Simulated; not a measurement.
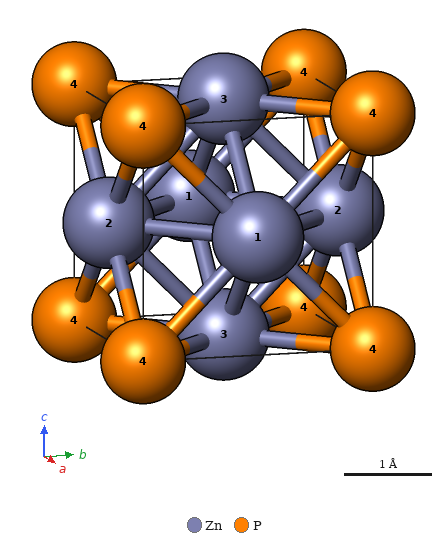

Fig. 1: The input geometry (ball-and-stick view of the cell of the calculation, seen slightly off an axis; atoms are numbered from 1 in the order of the input). Near neighbours in the crystal (not all of them lie inside the picture): Zn has 4 P at 1.96 Å and 8 Zn at 1.96 Å; P has 12 Zn at 1.96 Å.

# Run report: Zn3P, geometry relaxation (part 1 of 2)

The run: geometry relaxation of Zn3P (Pm-3m, 4 atoms in the cell). Method and program: DFT, PBE, plane waves, PAW, no spin polarisation.

The structure was made by swapping elements on the sites of another compound; it need not be a known phase. Some settings of this run were made unusual or wrong on purpose. Figures and captions count atoms from 1; the log counts them from 0 in places.

### What the program printed
```
The last accepted step is kept in [file] (removed where the run ends without a failure and the disk answers)
Engine: dft, x86_64-unknown-linux-gnu
Pseudopotentials: kind: paw
Pseudopotential: Zn, paw, valence charge 12, recommended cutoff 420 eV (normal), Zn.paw
Pseudopotential: P, paw, valence charge 5, recommended cutoff 420 eV (normal), P.paw
Functional definition: PBE
  parameter kappa = 0.804
  parameter beta = 0.06672455060314922
  exchange = pbe_x(kappa = kappa, mu = beta*pi^2/3)
  correlation = pbe_c(beta = beta)
Crystal: 4 atoms, lattice volume = 21.330 Å³
Basis set: ecut = 420 eV, 437 PW (Γ), exchange–correlation on 40×40×40 points (8 copies of the dense FFT grid, shifted against one another)
Bands: 25, of which v1, the nominal top of the filled ones, is band 21 counted from 1 (20 counted from 0)
Symmetry: 48 space group operations
Space group: Pm-3m (ITA 221), of the structure as read, at distance tolerance 2.8e-5 Å
k-points: 84 of 1728
Non-local potential: Zn, projectors of the file, l = 0: 2, l = 1: 2, l = 2: 3, l = 3: 1
Non-local potential: P, projectors of the file, l = 0: 2, l = 1: 2, l = 2: 2
PAW form: soft (Blöchl's): semilocal exchange-correlation on the pseudo side does not see the compensation charge
PAW one-centre angular grid: Zn, 590 points (default); XC on 64 Gauss nodes
PAW one-centre angular grid: P, 110 points (default); XC on 64 Gauss nodes
Initial density: superposition of atomic densities (neutral atoms: chi_scale 0, normalization atom), corrected by the library's trained network
Initial wavefunctions: pseudopotential atomic-orbital guess
Functional: x = pbe(κ = 0.804, μ = 0.2195149727645171), c = pbe(β = 0.06672455060314922)
SCF iter   1: F=—  HF=-10669.994335 eV  |F-HF|=—  |Δ(HF+E_count)|=         —  Δρ=2.48e-1  dr2=1.11e1  ethr=1.77e-3  ⟨swp⟩=7.7  Hψ=13164  notcnv=0
preconditioner: auto → none  [metal: Δε(μ)=0.024 eV  Ē_g=20.687 eV  σ=0.100 eV  W_gap=0.13  n_scr=6 (ndim 8)  ℏωp=51.5 eV  f_vac=0.003  D(μ)=0.91/eV (n_scr^D=6)  sad-step TF]
SCF iter   2: F=—  HF=-10667.013194 eV  |F-HF|=—  |Δ(HF+E_count)|=    2.98e0  Δρ=1.16e-1  dr2=2.80e0  ethr=1.77e-3  ⟨swp⟩=4.0  Hψ=5826  notcnv=0  defer=42
SCF iter   3: F=—  HF=-10665.576357 eV  |F-HF|=—  |Δ(HF+E_count)|=    1.44e0  Δρ=4.55e-2  dr2=2.39e-1  ethr=1.77e-3  ⟨swp⟩=3.7  Hψ=4828  notcnv=0  defer=41
SCF iter   4: F=—  HF=-10665.465737 eV  |F-HF|=—  |Δ(HF+E_count)|=   1.11e-1  Δρ=6.78e-3  dr2=3.03e-3  ethr=5.84e-4  ⟨swp⟩=3.2  Hψ=4546  notcnv=0  defer=40
SCF iter   5: F=—  HF=-10665.476942 eV  |F-HF|=—  |Δ(HF+E_count)|=   1.12e-2  Δρ=4.35e-3  dr2=1.62e-3  ethr=7.39e-6  ⟨swp⟩=2.8  Hψ=4580  notcnv=0  defer=40
SCF iter   6: F=—  HF=-10665.478691 eV  |F-HF|=—  |Δ(HF+E_count)|=   1.75e-3  Δρ=1.10e-3  dr2=1.86e-4  ethr=3.94e-6  ⟨swp⟩=2.1  Hψ=3815  notcnv=0  defer=40
SCF iter   7: F=—  HF=-10665.478667 eV  |F-HF|=—  |Δ(HF+E_count)|=   2.45e-5  Δρ=9.66e-5  dr2=1.36e-6  ethr=4.54e-7  ⟨swp⟩=2.3  Hψ=3834  notcnv=0  defer=40
SCF iter   8: F=—  HF=-10665.478575 eV  |F-HF|=—  |Δ(HF+E_count)|=   9.17e-5  Δρ=8.96e-6  dr2=9.77e-9  ethr=2.44e-10  ⟨swp⟩=14.5  Hψ=17985  notcnv=0
SCF iter   9: F=-10665.478575 eV  HF=-10665.478575 eV  |F-HF|=3.13e-10  |Δ(HF+E_count)|=   6.66e-9  Δρ=8.53e-7  dr2=6.20e-11  ethr=2.38e-11  ⟨swp⟩=4.1  Hψ=10342  notcnv=0
SCF 1 converged in 9 iterations: F = -10665.478575 eV  dr2 = 6.20e-11
  greatest PAW one-centre occupation: 0.990 electrons in one spin orbital (limit 2), on the Zn atom at site 2 (counted from 0), in its partial waves of l = 2
relax step   1: F+E_penalty+E_count = -10665.47857524 eV  Δ(F+E_penalty+E_count) = +0.000e0 eV  max|allowed force component| = 2.130e-29 eV/Å  Δτ_max = 0.0000 Å  P = +998.219 GPa  Ω = 21.330 Å³  (9 SCF iters, dr2 threshold 1.00e-7 eV, accepted)
Crystal: 4 atoms, lattice volume = 24.604 Å³
Basis set: ecut = 420 eV, 461 PW (Γ), exchange–correlation on 40×40×40 points (8 copies of the dense FFT grid, shifted against one another)
Initial density: handed on by an earlier stage of this run
Initial wavefunctions: those handed on with the density
iter 1 solved again at ethr=1.28e-3 eV; its pass at ethr=3.10e-3 eV (dr2=5.23e-1 eV) is discarded
SCF iter   1: F=—  HF=-10681.819715 eV  |F-HF|=—  |Δ(HF+E_count)|=         —  Δρ=4.10e-2  dr2=5.23e-1  ethr=1.28e-3  ⟨swp⟩=1.0  Hψ=13723  notcnv=0
preconditioner: auto → none  [metal: Δε(μ)=0.057 eV  Ē_g=17.627 eV  σ=0.100 eV  W_gap=0.31  n_scr=6 (ndim 8)  ℏωp=47.9 eV  f_vac=0.001  D(μ)=0.99/eV (n_scr^D=6)]
SCF iter   2: F=—  HF=-10681.619796 eV  |F-HF|=—  |Δ(HF+E_count)|=   2.00e-1  Δρ=1.59e-2  dr2=2.24e-2  ethr=1.28e-3  ⟨swp⟩=3.2  Hψ=4546  notcnv=0  defer=1
SCF iter   3: F=—  HF=-10681.610182 eV  |F-HF|=—  |Δ(HF+E_count)|=   9.61e-3  Δρ=6.87e-3  dr2=7.02e-3  ethr=5.46e-5  ⟨swp⟩=2.1  Hψ=4668  notcnv=0  defer=28
SCF iter   4: F=—  HF=-10681.612261 eV  |F-HF|=—  |Δ(HF+E_count)|=   2.08e-3  Δρ=3.35e-3  dr2=6.33e-4  ethr=1.71e-5  ⟨swp⟩=2.0  Hψ=3902  notcnv=0  defer=28
SCF iter   5: F=—  HF=-10681.614397 eV  |F-HF|=—  |Δ(HF+E_count)|=   2.14e-3  Δρ=1.16e-3  dr2=1.62e-4  ethr=1.54e-6  ⟨swp⟩=2.0  Hψ=3781  notcnv=0  defer=28
SCF iter   6: F=—  HF=-10681.614758 eV  |F-HF|=—  |Δ(HF+E_count)|=   3.60e-4  Δρ=2.23e-4  dr2=6.34e-6  ethr=3.95e-7  ⟨swp⟩=2.0  Hψ=3783  notcnv=0  defer=28
SCF iter   7: F=-10681.614766 eV  HF=-10681.614766 eV  |F-HF|=4.49e-9  |Δ(HF+E_count)|=   7.60e-6  Δρ=2.77e-5  dr2=6.37e-8  ethr=9.76e-10  ⟨swp⟩=7.2  Hψ=13557  notcnv=0
SCF 2 converged in 7 iterations: F = -10681.614766 eV  dr2 = 6.37e-8
[... from here on the iterations of each SCF are left out, up to the last one ...]
relax step   2: F+E_penalty+E_count = -10681.61476555 eV  Δ(F+E_penalty+E_count) = -1.614e1 eV  max|allowed force component| = 1.565e-29 eV/Å  Δτ_max = 0.0000 Å  P = +619.229 GPa  Ω = 24.604 Å³  energy of the carried Pulay correction = -2.895e-2 eV  (7 SCF iters, dr2 threshold 4.00e-7 eV, accepted)
Crystal: 4 atoms, lattice volume = 28.197 Å³
Basis set: ecut = 420 eV, 515 PW (Γ), exchange–correlation on 40×40×40 points (8 copies of the dense FFT grid, shifted against one another)
preconditioner: auto → none  [metal: Δε(μ)=0.048 eV  Ē_g=16.023 eV  σ=0.100 eV  W_gap=0.27  n_scr=6 (ndim 8)  ℏωp=44.8 eV  f_vac=0.001  D(μ)=1.31/eV (n_scr^D=6)]
SCF 3 converged in 7 iterations: F = -10692.554830 eV  dr2 = 2.66e-8
relax step   3: F+E_penalty+E_count = -10692.55483020 eV  Δ(F+E_penalty+E_count) = -1.094e1 eV  max|allowed force component| = 6.771e-30 eV/Å  Δτ_max = 0.0000 Å  P = +380.951 GPa  Ω = 28.197 Å³  energy of the carried Pulay correction = -5.635e-2 eV  (7 SCF iters, dr2 threshold 4.00e-7 eV, accepted)
Crystal: 4 atoms, lattice volume = 32.229 Å³
Basis set: ecut = 420 eV, 619 PW (Γ), exchange–correlation on 40×40×40 points (8 copies of the dense FFT grid, shifted against one another)
preconditioner: auto → Kerker (q_TF=auto, 2.840 Å⁻¹)  [metal: Δε(μ)=0.014 eV  Ē_g=14.633 eV  σ=0.100 eV  W_gap=0.08  n_scr=18 (ndim 8)  ℏωp=41.9 eV  f_vac=0.001  D(μ)=1.53/eV (n_scr^D=18)]
SCF 4 converged in 7 iterations: F = -10699.979251 eV  dr2 = 2.37e-7
relax step   4: F+E_penalty+E_count = -10699.97925139 eV  Δ(F+E_penalty+E_count) = -7.424e0 eV  max|allowed force component| = 1.206e-29 eV/Å  Δτ_max = 0.0000 Å  P = +224.237 GPa  Ω = 32.229 Å³  energy of the carried Pulay correction = -8.282e-2 eV  (7 SCF iters, dr2 threshold 4.00e-7 eV, accepted)
Crystal: 4 atoms, lattice volume = 36.628 Å³
Basis set: ecut = 420 eV, 739 PW (Γ), exchange–correlation on 40×40×40 points (8 copies of the dense FFT grid, shifted against one another)
preconditioner: auto → Kerker (q_TF=auto, 2.780 Å⁻¹)  [metal: Δε(μ)=0.022 eV  Ē_g=13.468 eV  σ=0.100 eV  W_gap=0.12  n_scr=18 (ndim 8)  ℏωp=39.3 eV  f_vac=0.000  D(μ)=2.09/eV (n_scr^D=18)]
SCF 5 converged in 7 iterations: F = -10704.536522 eV  dr2 = 8.26e-8
relax step   5: F+E_penalty+E_count = -10704.53652165 eV  Δ(F+E_penalty+E_count) = -4.557e0 eV  max|allowed force component| = 3.944e-30 eV/Å  Δτ_max = 0.0000 Å  P = +116.946 GPa  Ω = 36.628 Å³  energy of the carried Pulay correction = -1.076e-1 eV  (7 SCF iters, dr2 threshold 4.00e-7 eV, accepted)
Crystal: 4 atoms, lattice volume = 41.410 Å³
Basis set: ecut = 420 eV, 799 PW (Γ), exchange–correlation on 40×40×40 points (8 copies of the dense FFT grid, shifted against one another)
preconditioner: auto → Kerker (q_TF=auto, 2.724 Å⁻¹)  [metal: Δε(μ)=0.074 eV  Ē_g=12.541 eV  σ=0.100 eV  W_gap=0.37  n_scr=18 (ndim 8)  ℏωp=36.9 eV  f_vac=0.000  D(μ)=1.08/eV (n_scr^D=6)]
SCF 6 converged in 7 iterations: F = -10706.718782 eV  dr2 = 3.23e-8
relax step   6: F+E_penalty+E_count = -10706.71878250 eV  Δ(F+E_penalty+E_count) = -2.182e0 eV  max|allowed force component| = 9.959e-30 eV/Å  Δτ_max = 0.0000 Å  P = +34.598 GPa  Ω = 41.410 Å³  energy of the carried Pulay correction = -1.308e-1 eV  (7 SCF iters, dr2 threshold 4.00e-7 eV, accepted)
Crystal: 4 atoms, lattice volume = 43.810 Å³
Basis set: ecut = 420 eV, 847 PW (Γ), exchange–correlation on 40×40×40 points (8 copies of the dense FFT grid, shifted against one another)
preconditioner: auto → Kerker (q_TF=auto, 2.698 Å⁻¹)  [metal: Δε(μ)=0.081 eV  Ē_g=12.144 eV  σ=0.100 eV  W_gap=0.43  n_scr=18 (ndim 8)  ℏωp=35.9 eV  f_vac=0.000  D(μ)=1.05/eV (n_scr^D=6)]
SCF 7 converged in 6 iterations: F = -10706.964844 eV  dr2 = 3.86e-7
relax step   7: F+E_penalty+E_count = -10706.96484427 eV  Δ(F+E_penalty+E_count) = -2.461e-1 eV  max|allowed force component| = 2.735e-29 eV/Å  Δτ_max = 0.0000 Å  P = +0.324 GPa  Ω = 43.810 Å³  energy of the carried Pulay correction = -1.413e-1 eV  (6 SCF iters, dr2 threshold 4.00e-7 eV, accepted)
Crystal: 4 atoms, lattice volume = 43.834 Å³
preconditioner: auto → Kerker (q_TF=auto, 2.698 Å⁻¹)  [metal: Δε(μ)=0.093 eV  Ē_g=12.158 eV  σ=0.100 eV  W_gap=0.49  n_scr=18 (ndim 8)  ℏωp=35.9 eV  f_vac=0.000  D(μ)=1.11/eV (n_scr^D=6)]
SCF 8 converged in 4 iterations: F = -10706.964767 eV  dr2 = 1.11e-8
relax step   8: F+E_penalty+E_count = -10706.96476749 eV  Δ(F+E_penalty+E_count) = +7.678e-5 eV  max|allowed force component| = 8.497e-30 eV/Å  Δτ_max = 0.0000 Å  P = +0.000 GPa  Ω = 43.834 Å³  energy of the carried Pulay correction = -1.414e-1 eV  (4 SCF iters, dr2 threshold 2.63e-7 eV, accepted)
Basis set: ecut = 420 eV, 847 PW (Γ), exchange–correlation on 48×48×48 points (8 copies of the dense FFT grid, shifted against one another)
Initial wavefunctions: pseudopotential atomic-orbital guess (no wavefunctions were taken with the density)
preconditioner: auto → Kerker (q_TF=auto, 2.698 Å⁻¹)  [metal: Δε(μ)=0.071 eV  Ē_g=12.135 eV  σ=0.100 eV  W_gap=0.38  n_scr=18 (ndim 8)  ℏωp=35.9 eV  f_vac=0.000  D(μ)=1.16/eV (n_scr^D=6)]
SCF 9 converged in 10 iterations: F = -10709.557773 eV  dr2 = 1.05e-12
relax step   9: F+E_penalty+E_count = -10709.55777306 eV  Δ(F+E_penalty+E_count) = -2.593e0 eV  max|allowed force component| = 1.307e-29 eV/Å  Δτ_max = 0.0000 Å  P = +61.354 GPa  Ω = 43.834 Å³  stress off target by 6.14e1 GPa  SCF on the basis re-selected at this cell (its energy is not comparable with the rows above)  (10 SCF iters)
basis re-selected at this cell: Δ(F+E_penalty+E_count) = -2.593e0 eV, ΔP = +61.353 GPa vs the last step (what re-selecting the basis moved, of the pressure what is left beyond the Pulay correction that the steps carried, after the strain that the cell walked since its last selection, with what the two solves' SCF thresholds leave and, on support functions, any second-order correction that the steps lacked; it is no measure of the basis error at this ecutwfc). The dense FFT grid was sized anew with the basis: this SCF ran on 24×24×24 points, the steps before it on 20×20×20, so part of this shift can come from that change (see relax.cell in the input reference). This SCF's stress stands 6.14e1 GPa from its target on what of the cell is left free (relax.cell.stress_tol is 5.00e-2 GPa) and its largest allowed force component is 1.31e-29 eV/Å (relax.f_tol is 1.00e-2 eV/Å): not within both, so this SCF does not close the relaxation
Crystal: 4 atoms, lattice volume = 48.650 Å³
Basis set: ecut = 420 eV, 949 PW (Γ), exchange–correlation on 48×48×48 points (8 copies of the dense FFT grid, shifted against one another)
preconditioner: auto → Kerker (q_TF=auto, 2.652 Å⁻¹)  [metal: Δε(μ)=0.042 eV  Ē_g=11.255 eV  σ=0.100 eV  W_gap=0.23  n_scr=18 (ndim 8)  ℏωp=34.1 eV  f_vac=0.000  D(μ)=1.12/eV (n_scr^D=6)]
SCF 10 converged in 6 iterations: F = -10710.950757 eV  dr2 = 1.66e-7
relax step  10: F+E_penalty+E_count = -10710.95075709 eV  Δ(F+E_penalty+E_count) = -1.393e0 eV  max|allowed force component| = 9.220e-30 eV/Å  Δτ_max = 0.0000 Å  P = +34.160 GPa  Ω = 48.650 Å³  energy of the carried Pulay correction = -9.247e-3 eV  (6 SCF iters, dr2 threshold 4.00e-7 eV, accepted)
Crystal: 4 atoms, lattice volume = 54.156 Å³
Basis set: ecut = 420 eV, 1021 PW (Γ), exchange–correlation on 48×48×48 points (8 copies of the dense FFT grid, shifted against one another)
preconditioner: auto → Kerker (q_TF=auto, 2.605 Å⁻¹)  [metal: Δε(μ)=0.024 eV  Ē_g=10.624 eV  σ=0.100 eV  W_gap=0.13  n_scr=18 (ndim 8)  ℏωp=32.3 eV  f_vac=0.000  D(μ)=0.73/eV (n_scr^D=0)]
SCF 11 converged in 6 iterations: F = -10711.755054 eV  dr2 = 1.45e-7
relax step  11: F+E_penalty+E_count = -10711.75505418 eV  Δ(F+E_penalty+E_count) = -8.043e-1 eV  max|allowed force component| = 3.438e-29 eV/Å  Δτ_max = 0.0000 Å  P = +15.013 GPa  Ω = 54.156 Å³  energy of the carried Pulay correction = -2.347e-2 eV  (6 SCF iters, dr2 threshold 4.00e-7 eV, accepted)
Crystal: 4 atoms, lattice volume = 59.417 Å³
Basis set: ecut = 420 eV, 1189 PW (Γ), exchange–correlation on 48×48×48 points (8 copies of the dense FFT grid, shifted against one another)
preconditioner: auto → Kerker (q_TF=auto, 2.565 Å⁻¹)  [metal: Δε(μ)=0.082 eV  Ē_g=10.101 eV  σ=0.100 eV  W_gap=0.43  n_scr=18 (ndim 8)  ℏωp=30.8 eV  f_vac=0.000  D(μ)=1.00/eV (n_scr^D=6)]
SCF 12 converged in 6 iterations: F = -10712.026712 eV  dr2 = 3.05e-7
relax step  12: F+E_penalty+E_count = -10712.02671165 eV  Δ(F+E_penalty+E_count) = -2.717e-1 eV  max|allowed force component| = 6.311e-30 eV/Å  Δτ_max = 0.0000 Å  P = +3.235 GPa  Ω = 59.417 Å³  energy of the carried Pulay correction = -3.857e-2 eV  (6 SCF iters, dr2 threshold 4.00e-7 eV, accepted)
Crystal: 4 atoms, lattice volume = 61.427 Å³
Basis set: ecut = 420 eV, 1213 PW (Γ), exchange–correlation on 48×48×48 points (8 copies of the dense FFT grid, shifted against one another)
preconditioner: auto → Kerker (q_TF=auto, 2.551 Å⁻¹)  [metal: Δε(μ)=0.035 eV  Ē_g=9.870 eV  σ=0.100 eV  W_gap=0.19  n_scr=18 (ndim 8)  ℏωp=30.3 eV  f_vac=0.000  D(μ)=1.22/eV (n_scr^D=6)]
SCF 13 converged in 6 iterations: F = -10712.039873 eV  dr2 = 5.02e-8
relax step  13: F+E_penalty+E_count = -10712.03987295 eV  Δ(F+E_penalty+E_count) = -1.316e-2 eV  max|allowed force component| = 7.987e-30 eV/Å  Δτ_max = 0.0000 Å  P = -0.239 GPa  Ω = 61.427 Å³  energy of the carried Pulay correction = -4.378e-2 eV  (6 SCF iters, dr2 threshold 4.00e-7 eV, accepted)
Crystal: 4 atoms, lattice volume = 61.285 Å³
preconditioner: auto → Kerker (q_TF=auto, 2.552 Å⁻¹)  [metal: Δε(μ)=0.036 eV  Ē_g=9.850 eV  σ=0.100 eV  W_gap=0.20  n_scr=18 (ndim 8)  ℏωp=30.4 eV  f_vac=0.000  D(μ)=1.22/eV (n_scr^D=6)]
SCF 14 converged in 4 iterations: F = -10712.040341 eV  dr2 = 3.67e-8
relax step  14: F+E_penalty+E_count = -10712.04034114 eV  Δ(F+E_penalty+E_count) = -4.682e-4 eV  max|allowed force component| = 8.324e-30 eV/Å  Δτ_max = 0.0000 Å  P = -0.006 GPa  Ω = 61.285 Å³  energy of the carried Pulay correction = -4.342e-2 eV  (4 SCF iters, dr2 threshold 1.42e-7 eV, accepted)
Basis set: ecut = 420 eV, 1213 PW (Γ), exchange–correlation on 54×54×54 points (8 copies of the dense FFT grid, shifted against one another)
preconditioner: auto → Kerker (q_TF=auto, 2.552 Å⁻¹)  [metal: Δε(μ)=0.037 eV  Ē_g=9.848 eV  σ=0.100 eV  W_gap=0.20  n_scr=18 (ndim 8)  ℏωp=30.4 eV  f_vac=0.000  D(μ)=1.22/eV (n_scr^D=6)]
SCF 15 converged in 8 iterations: F = -10712.091870 eV  dr2 = 1.48e-11
relax step  15: F+E_penalty+E_count = -10712.09186952 eV  Δ(F+E_penalty+E_count) = -5.153e-2 eV  max|allowed force component| = 1.051e-29 eV/Å  Δτ_max = 0.0000 Å  P = +1.112 GPa  Ω = 61.285 Å³  stress off target by 1.11e0 GPa  SCF on the basis re-selected at this cell (its energy is not comparable with the rows above)  (8 SCF iters)
basis re-selected at this cell: Δ(F+E_penalty+E_count) = -5.153e-2 eV, ΔP = +1.118 GPa vs the last step (what re-selecting the basis moved, of the pressure what is left beyond the Pulay correction that the steps carried, after the strain that the cell walked since its last selection, with what the two solves' SCF thresholds leave and, on support functions, any second-order correction that the steps lacked; it is no measure of the basis error at this ecutwfc). The dense FFT grid was sized anew with the basis: this SCF ran on 27×27×27 points, the steps before it on 24×24×24, so part of this shift can come from that change (see relax.cell in the input reference). This SCF's stress stands 1.11e0 GPa from its target on what of the cell is left free (relax.cell.stress_tol is 5.00e-2 GPa) and its largest allowed force component is 1.05e-29 eV/Å (relax.f_tol is 1.00e-2 eV/Å): not within both, so this SCF does not close the relaxation
Crystal: 4 atoms, lattice volume = 61.969 Å³
preconditioner: auto → Kerker (q_TF=auto, 2.547 Å⁻¹)  [metal: Δε(μ)=0.044 eV  Ē_g=9.803 eV  σ=0.100 eV  W_gap=0.23  n_scr=18 (ndim 8)  ℏωp=30.2 eV  f_vac=0.000  D(μ)=1.26/eV (n_scr^D=6)]
SCF 16 converged in 5 iterations: F = -10712.094255 eV  dr2 = 7.85e-8
relax step  16: F+E_penalty+E_count = -10712.09425468 eV  Δ(F+E_penalty+E_count) = -2.385e-3 eV  max|allowed force component| = 3.155e-30 eV/Å  Δτ_max = 0.0000 Å  P = +0.217 GPa  Ω = 61.969 Å³  energy of the carried Pulay correction = -4.332e-4 eV  (5 SCF iters, dr2 threshold 4.00e-7 eV, accepted)
Crystal: 4 atoms, lattice volume = 62.128 Å³
preconditioner: auto → Kerker (q_TF=auto, 2.546 Å⁻¹)  [metal: Δε(μ)=0.046 eV  Ē_g=9.783 eV  σ=0.100 eV  W_gap=0.25  n_scr=18 (ndim 8)  ℏωp=30.2 eV  f_vac=0.000  D(μ)=1.27/eV (n_scr^D=6)]
SCF 17 converged in 4 iterations: F = -10712.094268 eV  dr2 = 7.80e-8
  greatest PAW one-centre occupation: 0.984 electrons in one spin orbital (limit 2), on the Zn atom at site 1 (counted from 0), in its partial waves of l = 2
relax step  17: F+E_penalty+E_count = -10712.09426760 eV  Δ(F+E_penalty+E_count) = -1.292e-5 eV  max|allowed force component| = 3.372e-29 eV/Å  Δτ_max = 0.0000 Å  P = +0.017 GPa  Ω = 62.128 Å³  energy of the carried Pulay correction = -5.366e-4 eV  (4 SCF iters, dr2 threshold 1.18e-7 eV, accepted)
iter 1 solved again at ethr=5.00e-8 eV; its pass at ethr=3.10e-3 eV (dr2=2.05e-5 eV) is discarded
SCF iter   1: F=—  HF=-10712.094742 eV  |F-HF|=—  |Δ(HF+E_count)|=         —  Δρ=1.86e-4  dr2=5.52e-7  ethr=5.00e-8  ⟨swp⟩=3.4  Hψ=15650  notcnv=0
preconditioner: auto → Kerker (q_TF=auto, 2.546 Å⁻¹)  [metal: Δε(μ)=0.046 eV  Ē_g=9.781 eV  σ=0.100 eV  W_gap=0.25  n_scr=18 (ndim 8)  ℏωp=30.2 eV  f_vac=0.000  D(μ)=1.27/eV (n_scr^D=6)]
SCF iter   2: F=—  HF=-10712.094797 eV  |F-HF|=—  |Δ(HF+E_count)|=   5.54e-5  Δρ=1.00e-4  dr2=5.88e-7  ethr=1.35e-9  ⟨swp⟩=2.0  Hψ=3755  notcnv=0
SCF iter   3: F=—  HF=-10712.094815 eV  |F-HF|=—  |Δ(HF+E_count)|=   1.75e-5  Δρ=4.41e-5  dr2=5.84e-8  ethr=1.35e-9  ⟨swp⟩=2.0  Hψ=3260  notcnv=0
SCF iter   4: F=—  HF=-10712.094819 eV  |F-HF|=—  |Δ(HF+E_count)|=   4.75e-6  Δρ=2.86e-6  dr2=2.93e-9  ethr=1.42e-10  ⟨swp⟩=2.0  Hψ=3661  notcnv=0
SCF iter   5: F=—  HF=-10712.094819 eV  |F-HF|=—  |Δ(HF+E_count)|=   5.95e-9  Δρ=1.39e-6  dr2=4.95e-10  ethr=7.15e-12  ⟨swp⟩=2.0  Hψ=3627  notcnv=0
SCF iter   6: F=—  HF=-10712.094819 eV  |F-HF|=—  |Δ(HF+E_count)|=   2.63e-9  Δρ=2.39e-7  dr2=4.51e-11  ethr=1.21e-12  ⟨swp⟩=2.7  Hψ=3875  notcnv=0
SCF iter   7: F=-10712.094819 eV  HF=-10712.094819 eV  |F-HF|=0.00e0  |Δ(HF+E_count)|=  3.64e-12  Δρ=6.27e-8  dr2=3.76e-12  ethr=1.00e-12  ⟨swp⟩=5.7  Hψ=8764  notcnv=0
SCF 18 converged in 7 iterations: F = -10712.094819 eV  dr2 = 3.76e-12
relax step  18: F+E_penalty+E_count = -10712.09481929 eV  Δ(F+E_penalty+E_count) = -5.517e-4 eV  max|allowed force component| = 3.077e-29 eV/Å  Δτ_max = 0.0000 Å  P = +0.015 GPa  Ω = 62.128 Å³  stress off target by 1.50e-2 GPa  SCF on the basis re-selected at this cell (its energy is not comparable with the rows above)  (7 SCF iters)
```

The run behind this (4 atoms in its input) took 2.2 min of wall time on one thread of Intel Xeon Platinum 8259CL (Skylake/Cascade Lake), with a peak memory of 0.45 GiB. The command was `dft run input.yaml --threads 1 --pin off --max-ram 2560MiB --backend cpu --events-out ev --progress --plain --runs-dir out`. The host was shared, so the time is rough. The program was a development build.
